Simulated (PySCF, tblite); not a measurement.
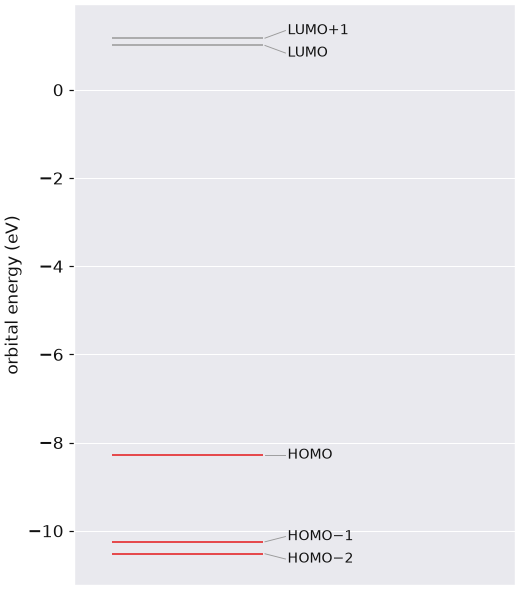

Kohn-Sham orbital energies near the frontier, CAM-B3LYP/def2-SVPD, PySCF, at a GFN2-xTB geometry (a minimum by its frequencies), isolated molecule; empty levels in grey, levels within 0.03 eV side by side.

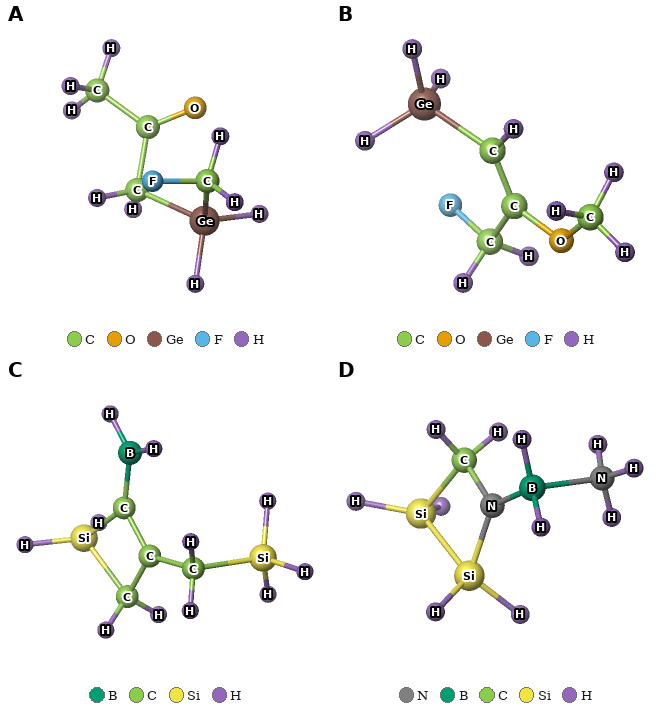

Which molecule has this level scheme? The candidates are drawn in the second picture.

Answer. Structure B, C₄H₉FGeO, SMILES CO/C(=[CH]/[GeH3])CF, singlet. HOMO −8.28 eV, LUMO 1.00 eV, separation 9.29 eV.

Known limits of this run: the tight-binding geometry is rougher than a DFT one and adds to the error; one conformer of a flexible molecule; empty levels above zero depend strongly on the basis.
